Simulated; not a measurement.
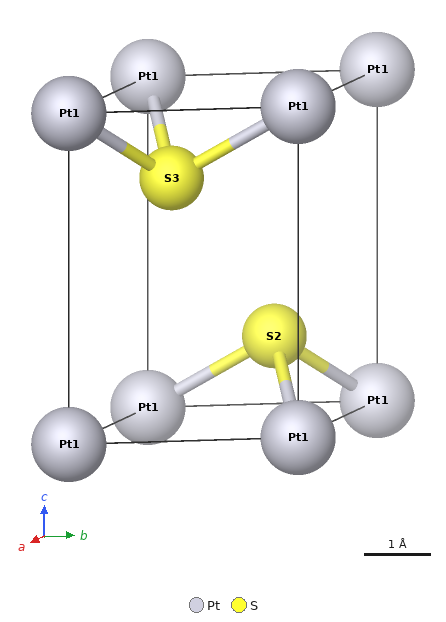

*The structure (ball-and-stick view of the cell of the calculation, seen slightly off an axis; atoms are numbered from 1 in the order of the input). An atom can appear more than once, as a periodic image.*

Near neighbours in the periodic cell (some may lie outside the picture): Pt has 6 S at 2.39 Å; S has 3 Pt at 2.39 Å.

**Run report: PtS$_{2}$, Wannier-function calculation**

The run: Wannier-function calculation of PtS$_{2}$ (P-3m1, 3 atoms in the cell). Method and program: maximally localised Wannier functions of PBE bands, plane waves, PAW, no spin polarisation.

The structure was built on a prototype by a generator. The geometry comes from this level: r2scan-rvv10. It belongs to a series of runs on one base structure; here: anion p. Figures and captions count atoms from 1; the log counts them from 0 in places.

Input
```yaml
crystal:
  lattice:
    - [3.5526415808, 0.0, 0.0]
    - [-1.7763207904, 3.0766778595, 0.0]
    - [0.0, 0.0, 5.1227110462]
  atoms:
    - { symbol: Pt, position: [0.0, 0.0, 0.0] }
    - { symbol: S, position: [0.3333333333, 0.6666666667, 0.239259977] }
    - { symbol: S, position: [0.6666666667, 0.3333333333, 0.760740023] }
kpoints:
  mp_grid: { grid: [6, 6, 4] }
  band_path:
    path:
      - [[0.0, 0.0, 0.0], [0.5, 4.488268318175e-17, 5.399258509701e-18], [0.3333333333333, 0.3333333333333, 2.281995155701e-18], [0.0, 0.0, 0.0], [1.988100177295e-34, 1.015704107325e-34, 0.5], [0.5, 4.369978098438e-17, 0.5], [0.3333333333333, 0.3333333333333, 0.5], [1.988100177295e-34, 1.015704107325e-34, 0.5]]
      - [[0.5, 4.369978098438e-17, 0.5], [0.5, 4.488268318175e-17, 5.399258509701e-18]]
      - [[0.3333333333333, 0.3333333333333, 0.5], [0.3333333333333, 0.3333333333333, 2.281995155701e-18]]
    npoints: 10
hamiltonian:
  xc: pbe
scf:
  occupations: { method: fixed }
  n_extra_bands: 6
output:
  forces: false
  stress: false
  eigenvalues: true
  wannier:
    kmesh: [6, 6, 4]
    projections: [{ species: S, l: p, shell: 3 }]
    minimise: true
    write_hr: true
    conv_tol: 1.0e-08
    max_iter: 3000
  write_density: true
  write_potential: true
  elf: true
  volumetric_format: npy
```

File wannier.win
```
! dft wannier90 interface
! projections by site (counted from 0) and shell: 1 3P, 2 3P
! states of the run's bands (counted from 1): combinations of 7-17
! their least projectability: 0.6595
num_bands = 6
num_wann  = 6
num_iter  = 2000
conv_tol = 1e-8
conv_window = 5
guiding_centres = true
write_hr = true

begin unit_cell_cart
Ang
       3.5526415807920864                      0.0                      0.0
      -1.7763207903960432       3.0766778595068534                      0.0
                      0.0                      0.0             5.1227110462
end unit_cell_cart

begin atoms_frac
Pt                       0.0                      0.0                      0.0
S         0.3333333333333333       0.6666666666666666              0.239259977
S         0.6666666666666666       0.3333333333333333              0.760740023
end atoms_frac

mp_grid = 6 6 4
```

Run on 4 threads of Arm Neoverse V2, 24 GiB of memory available, shared host.

Launch command:
```bash
dft run input.yaml --threads 4 --pin off --max-ram 3686MiB --backend cpu --events-out ev --progress --plain --runs-dir out
```

Output
```
scf.n_extra_bands = 6 over 15 filled bands (N_el = 30.0): the run solves 21 bands
Engine: dft, aarch64-unknown-linux-gnu
Pseudopotentials: kind: paw
Pseudopotential: Pt, paw, valence charge 18, recommended cutoff 420 eV (normal), Pt.paw
Pseudopotential: S, paw, valence charge 6, recommended cutoff 420 eV (normal), S.paw
Functional definition: PBE
  parameter kappa = 0.804
  parameter beta = 0.06672455060314922
  exchange = pbe_x(kappa = kappa, mu = beta*pi^2/3)
  correlation = pbe_c(beta = beta)
Crystal: 3 atoms, lattice volume = 55.993 Å³
Basis set: ecut = 420 eV, 1079 PW (Γ)
Bands: 21, of which v1, the nominal top of the filled ones, is band 15 counted from 1 (14 counted from 0)
Symmetry: 12 space group operations
Space group: P-3m1 (ITA 164), of the structure as read, at distance tolerance 3.8e-5 Å
k-points: 24 of 144
Non-local potential: Pt, projectors of the file, l = 0: 3, l = 1: 2, l = 2: 2, l = 3: 1
Non-local potential: S, projectors of the file, l = 0: 2, l = 1: 2, l = 2: 2
PAW form: soft (Blöchl's): semilocal exchange-correlation on the pseudo side does not see the compensation charge
PAW one-centre angular grid: Pt, 590 points (default); XC on 64 Gauss nodes
PAW one-centre angular grid: S, 110 points (default); XC on 64 Gauss nodes
Initial density: superposition of atomic densities (neutral atoms: chi_scale 0, normalization atom), corrected by the library's trained network
Initial wavefunctions: pseudopotential atomic-orbital guess
Functional: x = pbe(κ = 0.804, μ = 0.2195149727645171), c = pbe(β = 0.06672455060314922)
SCF iter   1: F=—  HF=-14328.187424 eV  |F-HF|=—  |Δ(HF+E_count)|=         —  Δρ=3.00e-3  dr2=2.99e-3  ethr=1.77e-3  ⟨swp⟩=4.9  Hψ=2155  notcnv=0  defer=95
preconditioner: auto → Resta (q_TF=auto, 2.459 Å⁻¹)  ε∞=5.4  [insulator: Δε(μ)=0.851 eV  Ē_g=11.154 eV  n_scr=22 (ndim 8)  ℏωp=23.3 eV  f_vac=0.018  ε∞_Penn≈5.4]
SCF iter   2: F=—  HF=-14328.188072 eV  |F-HF|=—  |Δ(HF+E_count)|=   6.48e-4  Δρ=1.54e-3  dr2=1.09e-3  ethr=9.98e-6  ⟨swp⟩=2.0  Hψ=1003  notcnv=0  defer=96
SCF iter   3: F=—  HF=-14328.188351 eV  |F-HF|=—  |Δ(HF+E_count)|=   2.79e-4  Δρ=6.33e-4  dr2=2.97e-4  ethr=3.63e-6  ⟨swp⟩=2.0  Hψ=713  notcnv=0  defer=96
SCF iter   4: F=—  HF=-14328.188311 eV  |F-HF|=—  |Δ(HF+E_count)|=   3.95e-5  Δρ=1.67e-4  dr2=1.17e-5  ethr=9.91e-7  ⟨swp⟩=2.7  Hψ=670  notcnv=0  defer=63
SCF iter   5: F=—  HF=-14328.188314 eV  |F-HF|=—  |Δ(HF+E_count)|=   2.55e-6  Δρ=4.62e-5  dr2=2.00e-6  ethr=3.89e-8  ⟨swp⟩=2.0  Hψ=689  notcnv=0  defer=43
SCF iter   6: F=—  HF=-14328.188315 eV  |F-HF|=—  |Δ(HF+E_count)|=   1.29e-6  Δρ=1.98e-5  dr2=2.85e-7  ethr=6.68e-9  ⟨swp⟩=2.0  Hψ=691  notcnv=0  defer=43
SCF iter   7: F=-14328.188315 eV  HF=-14328.188315 eV  |F-HF|=7.25e-9  |Δ(HF+E_count)|=   1.50e-7  Δρ=2.99e-6  dr2=4.10e-9  ethr=3.33e-10  ⟨swp⟩=8.0  Hψ=2000  notcnv=0
SCF 1 converged in 7 iterations: F = -14328.188315 eV  dr2 = 4.10e-9
  greatest PAW one-centre occupation: 1.000 electrons in one spin orbital (limit 2), on the Pt atom at site 0 (counted from 0), in its partial waves of l = 0
NSCF: frozen V_eff on 93 k-points
NSCF: frozen V_eff on 27 k-points
the Wannier pass solved 27 of the 144 points of its mesh, and has the states at the others by symmetry: states obtained by the crystal's operations at points that were solved too leave a residual of 4.31e-13 eV (read by the count's bands and the next), within 1.11e-5 eV
NSCF: frozen V_eff on 27 k-points
the Wannier pass solved 27 of the 144 points of its mesh, and has the states at the others by symmetry: states obtained by the crystal's operations at points that were solved too leave a residual of 5.95e-13 eV (read by the count's bands and the next), within 1.11e-5 eV
SCF converged after 7 iterations
Free energy (F): -14328.188315 eV
Harris-Foulkes:  -14328.188315 eV  (|F-HF|=7.25e-9)
Internal energy: -14328.188315 eV  (E = F + TS)
E sigma→0 (E₀):  -14328.188315 eV
Fermi energy:    10.564935 eV
--- Per-component energies (eV) ---
  E_band       = -325.743612
  E_kinetic    = 850.655168
  E_local      = -3111.758046  (includes V_loc(G=0)·N_el)
  E_nonlocal   = 255.272116
  E_hartree    = 1227.899147
  E_xc         = -456.178046
  E_vxc        = -478.011383  (∫ρ·V_xc dr)
  E_paw        = -10653.894428  (= ΣΔE_a)
  E_vpaw       = -297.697675  (= ΣTr[D̂ρ^β])
  E_aug_tail   = 0.000189  (compensation charges beyond the density's cutoff)
  E_ewald      = -2440.184415
  E_smearing   = -0.000000  (= −TS)
  E_closure    = -0.000000  (closes the sum)
  Σ components = -14328.188315   (vs F -14328.188315, Δ=0.00e0)
--- Band table (eV; the first three rows and the last of 24) ---
  k-point 0: bands = ["-88.7712", "-42.9980", "-42.9980", "-42.9042", "-4.5588", "-1.7380", "3.7935", "4.1166", "4.1166", "6.8618", "6.8618", "8.6145", "9.5482", "9.5482", "10.5649", "12.7127", "12.7127", "15.3324", "15.9966", "18.5884", "18.5884"]
  k-point 1: bands = ["-88.7712", "-42.9980", "-42.9980", "-42.9042", "-4.4050", "-2.1081", "4.1285", "4.1285", "4.3944", "6.8511", "6.8511", "8.4350", "9.4292", "9.4292", "9.9414", "12.9663", "12.9663", "15.6327", "16.8601", "18.4628", "18.4628"]
  k-point 2: bands = ["-88.7712", "-42.9980", "-42.9980", "-42.9042", "-4.2047", "-2.4976", "4.1406", "4.1406", "5.1223", "6.8410", "6.8410", "8.0016", "9.3191", "9.3191", "9.4995", "13.2297", "13.2297", "16.1212", "17.6293", "18.2815", "18.2815"]
  k-point 23: bands = ["-88.7708", "-43.0132", "-43.0132", "-42.9011", "-2.4355", "-2.4355", "4.3886", "4.3886", "4.5052", "6.3481", "6.3481", "6.9589", "7.2870", "8.7367", "8.7367", "12.6821", "12.6821", "17.5575", "18.4186", "18.4186", "18.5769"]
Wannier search: line search 1 of at most 3000: gauge-dependent spread (as the search counts it) 0.3160682 Å², largest recent change 4.4e-2 Å² and fall left 1.6e-5 Å² against conv_tol 1.0e-8 Å², 0 stops escaped
```

File rho_z.tsv
```
# z_ang	rho[e/angstrom^3]
# format = dft-planar-average/11
# lattice	3.552641581	0.000000000	0.000000000
# lattice	-1.776320790	3.076677860	0.000000000
# lattice	0.000000000	0.000000000	5.122711046
# sites	3
# site	78	0.000000000	0.000000000	0.000000000
# site	16	0.000000000	2.051118573	1.225659727
# site	16	1.776320790	1.025559287	3.897051319
0.000000	1.533639e0
0.142298	1.462335e0
0.284595	1.281722e0
0.426893	1.055687e0
0.569190	8.373709e-1
0.711488	6.636554e-1
0.853785	5.479210e-1
0.996083	4.733800e-1
1.138380	4.184533e-1
1.280678	3.799177e-1
1.422975	3.550011e-1
1.565273	3.307980e-1
1.707570	2.939410e-1
1.849868	2.421030e-1
1.992165	1.851440e-1
2.134463	1.352608e-1
2.276760	9.953350e-2
2.419058	7.889897e-2
2.561356	7.225997e-2
2.703653	7.889897e-2
2.845951	9.953350e-2
2.988248	1.352608e-1
3.130546	1.851440e-1
3.272843	2.421030e-1
3.415141	2.939410e-1
3.557438	3.307980e-1
3.699736	3.550011e-1
3.842033	3.799177e-1
3.984331	4.184533e-1
4.126628	4.733800e-1
4.268926	5.479210e-1
4.411223	6.636554e-1
4.553521	8.373709e-1
4.695818	1.055687e0
4.838116	1.281722e0
4.980414	1.462335e0
```

File v_z.tsv
```
# z_ang	v_es[eV]	v_tot[eV]
# format = dft-planar-average/11
# xc	pbe
# density_cutoff_ev	1680
# datasets	Pt=:simpson_from_first_knot:soft	S=:simpson_from_first_knot:soft
# lattice	3.552641581	0.000000000	0.000000000
# lattice	-1.776320790	3.076677860	0.000000000
# lattice	0.000000000	0.000000000	5.122711046
# sites	3
# site	78	0.000000000	0.000000000	0.000000000
# site	16	0.000000000	2.051118573	1.225659727
# site	16	1.776320790	1.025559287	3.897051319
0.000000	-4.060264e0	-1.827040e1
0.142298	-3.700821e0	-1.783686e1
0.284595	-2.683493e0	-1.660378e1
0.426893	-1.329511e0	-1.492010e1
0.569190	-1.543588e-2	-1.319349e1
0.711488	1.188179e0	-1.156431e1
0.853785	2.298424e0	-1.014251e1
0.996083	3.146913e0	-9.080076e0
1.138380	3.755019e0	-8.211085e0
1.280678	4.355269e0	-7.192110e0
1.422975	5.102692e0	-5.828254e0
1.565273	6.207739e0	-3.962508e0
1.707570	7.881233e0	-1.528031e0
1.849868	1.000825e1	1.300623e0
1.992165	1.202997e1	4.042612e0
2.134463	1.344750e1	6.162988e0
2.276760	1.425887e1	7.555409e0
2.419058	1.468724e1	8.347577e0
2.561356	1.482069e1	8.592604e0
2.703653	1.468724e1	8.347577e0
2.845951	1.425887e1	7.555409e0
2.988248	1.344750e1	6.162988e0
3.130546	1.202997e1	4.042612e0
3.272843	1.000825e1	1.300623e0
3.415141	7.881233e0	-1.528031e0
3.557438	6.207739e0	-3.962508e0
3.699736	5.102692e0	-5.828254e0
3.842033	4.355269e0	-7.192110e0
3.984331	3.755019e0	-8.211085e0
4.126628	3.146913e0	-9.080076e0
4.268926	2.298424e0	-1.014251e1
4.411223	1.188179e0	-1.156431e1
4.553521	-1.543588e-2	-1.319349e1
4.695818	-1.329511e0	-1.492010e1
4.838116	-2.683493e0	-1.660378e1
4.980414	-3.700821e0	-1.783686e1
```

File wannier.spreads.toml
```
omega_i_ang2 = 15.962220943803686
omega_d_ang2 = 0.02104505785350559
omega_od_ang2 = 0.29499483872027304
omega_total_ang2 = 16.278260840377463
least_projectability = 0.659495360318608
b_vectors_match_mmn = true
n_iter = 23
converged = true
rejected_fitted_steps = 1

[[wannier]]
r = [0.0001657272799527804, 2.051116914171139, 1.286927770283597]
spread = 2.543901521127154

[[wannier]]
r = [1.776486517669385, 1.0255609450378889, 3.8357832759272616]
spread = 2.543901521133499

[[wannier]]
r = [0.03827085895788051, 2.0127915385172366, 1.0921717699230462]
spread = 2.797477945261874

[[wannier]]
r = [1.814591611951138, 1.0638863606245106, 4.030539276215176]
spread = 2.797477945564431

[[wannier]]
r = [1.7364656068071853, 0.9872038854445611, 4.030501737057452]
spread = 2.797750953495978

[[wannier]]
r = [-0.03985522091826198, 2.0894739375590596, 1.0922093091870912]
spread = 2.797750953794366

[[curvature_check]]
after_line_search = 8
omega_tilde_before_ang2 = 0.3160437715271868
krylov_steps = 22
lowest_ritz_value_ang2 = -2.9622372954726864e-5
residual_ang2 = 8.156466828293167e-15
settled = true
first_negative_step = 6
curvature_along_ang2 = -2.9622372954726888e-5
angle_rad = 0.10464933444832673
omega_tilde_after_ang2 = 0.31604338698270135
outcome = "escaped"

[[curvature_check]]
after_line_search = 23
omega_tilde_before_ang2 = 0.3160398965737786
krylov_steps = 23
lowest_ritz_value_ang2 = 7.022942356799016e-8
residual_ang2 = 6.042604268204265e-16
settled = true
outcome = "no-negative-curvature"
```

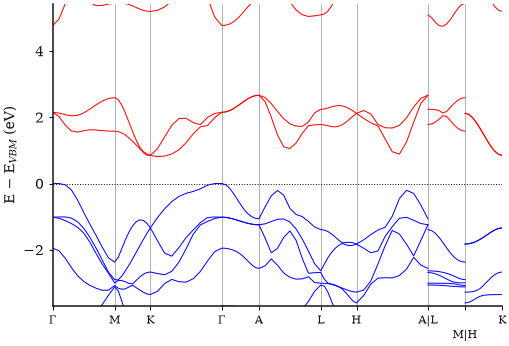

*Band structure along Γ–M–K–Γ–A–L–H–A|L–M|H–K, with energies from the valence-band top.*

There is a gap of 0.81 eV on this path, indirect, from Γ to between K and Γ.

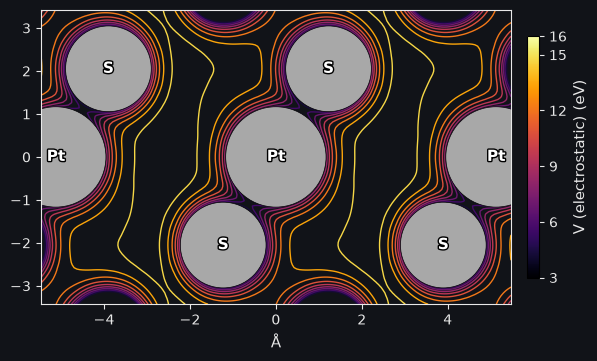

*Electrostatic potential energy of an electron on the (110) plane of the conventional cell. Grey discs, where drawn, cover atomic cores.*

The section cuts through Pt and S sites. Outside the cores the potential energy rises away from the atoms and is highest about 2.3 Å from the nearest atoms; outside the discs it spans about 12 eV, and its zero is arbitrary. In a PAW calculation such maps are meaningful between the atoms, not at the nuclei.

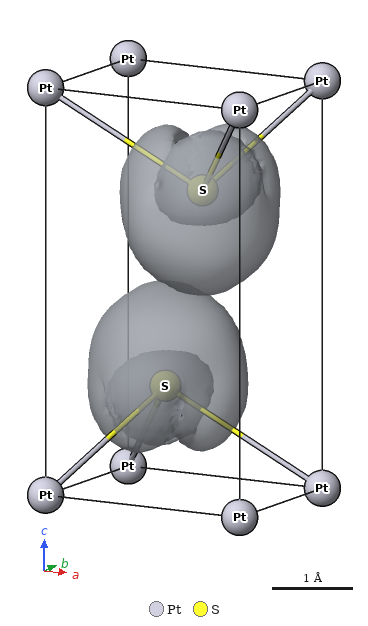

*Isosurface of the ELF at 0.75 (grey), seen slightly off an axis. Only the valence region is drawn (cores and ρ < 0.01 e/Å³ removed). Sticks mark near contacts. The outline is the cell set on symmetry axes.*

Profiles from the grid: Pt–S (2.39 Å): the ELF is about 0.45 at the midpoint.

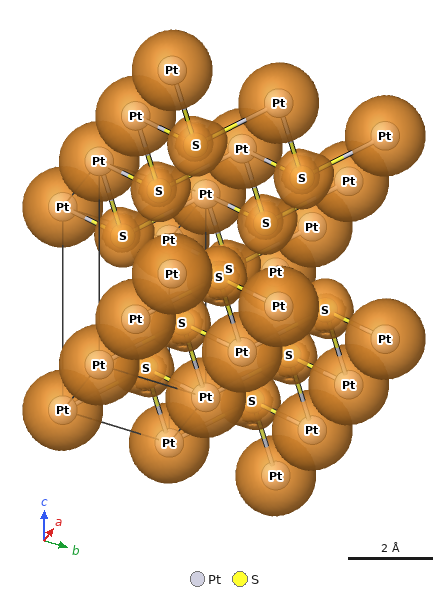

*Isosurface of the valence pseudo-density at 1 e/Å³ (orange), seen at an oblique angle. Sticks mark near contacts. The outline is the cell set on symmetry axes.*

At this value the density breaks into separate islands; it holds about 55 % of the electrons treated as valence (semicore included). It is pinched off along the Pt–S (2.39 Å) contacts. On the grid the lowest density along these lines, outside the cores, is 0.67 e/Å³ (Pt–S, 2.39 Å).

Key numbers

| quantity | value |
| --- | --- |
| outcome | converged |
| space group (tolerance 0.01 Å) | P-3m1 (164) |
| electrons treated | 30 |
| free energy | −14328.1883 eV |
| total spread of the Wannier functions | 16.278 Å² |
| Fermi energy | 10.565 eV |
| gap on the k-point mesh | 0.84 eV |
| wall time | 2.3 s (CPU time 8.2 s) |
| peak memory | 0.35 GiB |

Remarks

Spin–orbit coupling is left out, which matters for Pt.
